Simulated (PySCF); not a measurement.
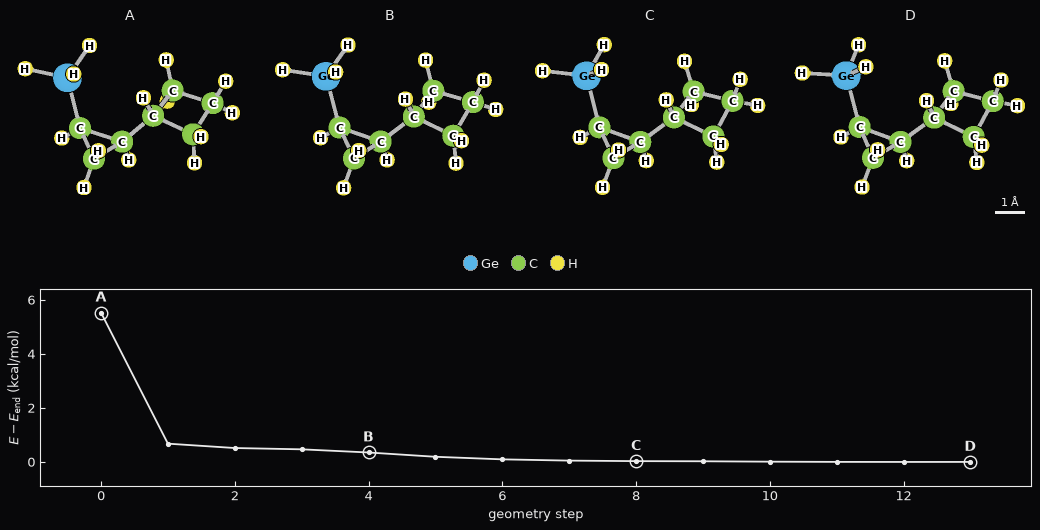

Frames of a relaxation of C₇H₁₄Ge, marked on the history of the run. A ball-and-stick model, seen at a tilt.

The start comes from GFN2-xTB. Its atoms were then displaced at random by about 0.01 Å.

Theory: PySCF, PBE0-D3(BJ)/def2-SVP geometry optimisation, gas phase. 

**What happens along the run?**

Over 13 geometry steps the energy falls by 5.53 kcal/mol. The largest move after the best rigid fit is that of an H atom, 0.58 Å. Largest moves by element: H 0.58 Å, C 0.14 Å, Ge 0.10 Å. Among the contacts that change: C–H 1.056 → 1.100 Å, Ge–H 1.505 → 1.541 Å, C–C 1.541 → 1.510 Å, C–C 1.526 → 1.497 Å. Among the angles between lasting bonds that change: C–Ge–H 114.3° → 111.3°, C–C–H 116.3° → 113.3°, Ge–C–C 120.5° → 123.4°. Among other motions, torsion angles change about C–Ge by about 20°. The run took 9 min on 1 thread of Arm Neoverse N1, with other jobs on the host. From step 0 to 4: an H atom moves most (0.18 Å), energy −5.18 kcal/mol. From step 4 to 8: an H atom moves most (0.23 Å), energy −0.32 kcal/mol. From step 8 to 13: an H atom moves most (0.24 Å), energy −0.03 kcal/mol.
